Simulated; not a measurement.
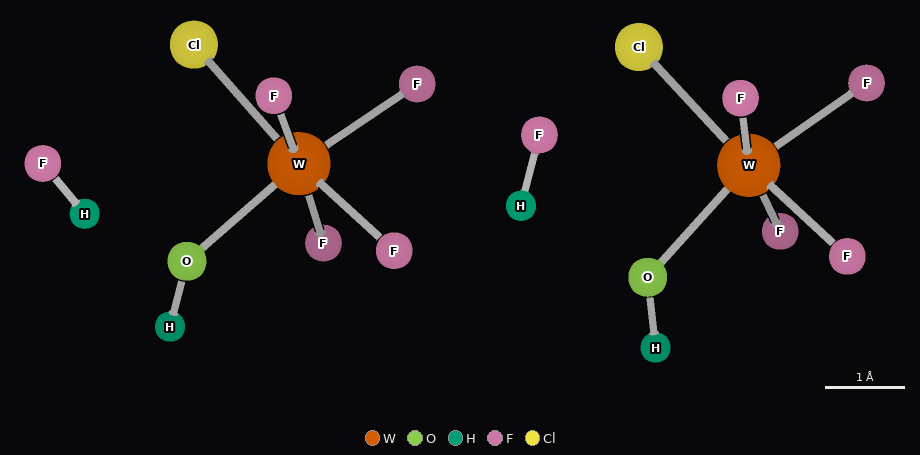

Two geometries of WH₂OClF₅, drawn at one scale. One is the start of a relaxation, the other its converged end. A ball-and-stick model, seen at a tilt.

Theory: RKS PBE/def2-SVP. Settings: no spin polarisation; force threshold 0.03 eV/Å; at most 50 steps.

> Which one is relaxed?

The left one is the relaxed one. The run was meant to prepare an end point of a later path (reaction) calculation, from a guessed geometry; whether the relaxed structure still is that end point isn't judged here. The energy falls by 17.6 kJ/mol in 12 geometry steps. Largest force component: 0.54 eV/Å at the start, 0.0085 eV/Å at the end. An F atom moves most after the best rigid fit: 0.66 Å. By element the largest moves are F 0.66 Å, H 0.42 Å, Cl 0.23 Å, O 0.21 Å, W 0.14 Å. Among the contacts that change: F–W 3.061 → 3.732 Å, O–W 1.921 → 1.908 Å, F–W 1.890 → 1.880 Å, F–H 0.932 → 0.942 Å. Bond angles that change, for instance: O–W–F 102.3° → 91.8°, F–W–F 89.7° → 96.2°, O–W–F 165.0° → 171.2°.

Limits of the set-up: the start holds two separate molecules, 2.2 Å apart at their closest, whose relative position is a soft coordinate and is computed without a dispersion correction.

Timing: the PBE/def2-SVP relaxation behind this (10 atoms in its input) took 39 s (wall time) on 4 threads of Arm Neoverse V1, with a peak memory of 0.22 GiB. Launch command: `dft run input.yaml --threads 4 --pin off --max-ram 5120MiB --backend cpu --events-out ev --progress --plain --runs-dir out`. The host was shared with other jobs. The program was a development build.
